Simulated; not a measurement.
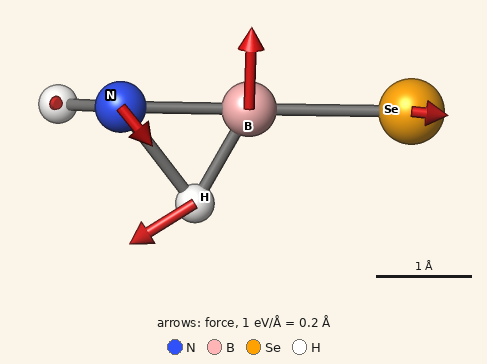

Starting geometry of BNH2Se with the computed forces as red arrows. The picture is a ball-and-stick view, seen face on.

The run was meant to prepare an end point of a later path (hydrogen shift) calculation, from a guessed geometry; whether the relaxed structure still is that end point isn't judged here.

These are results of RKS PBE0/def2-SVP, not measurements. Set-up: no spin polarisation; force threshold 0.02 eV/Å; at most 50 steps.

Q: What follows when this structure is relaxed?

A: It isn't relaxed: the largest force vector, on the B atom, is 4.45 eV/Å. The final displacements follow the starting forces only in part (cosine between the two patterns 0.54). The largest move after the best rigid fit is that of an H atom, 0.95 Å. Largest moves by element: H 0.95 Å, N 0.58 Å, Se 0.49 Å, B 0.28 Å. Some distances before and after: B–H 1.170 → 2.101 Å, H–N 1.348 → 1.012 Å, B–Se 1.724 → 1.756 Å, B–N 1.364 → 1.374 Å. Bonds break: B–H (1.17 → 2.10 Å). After 10 geometry steps the energy has fallen by 275.3 kJ/mol. The largest force component goes from 3.9 to 0.0015 eV/Å. The run took 34 s on 1 thread of Intel(R) Xeon(R) Processor @ 2.70GHz, with other jobs on the host, peak memory 0.15 GiB.
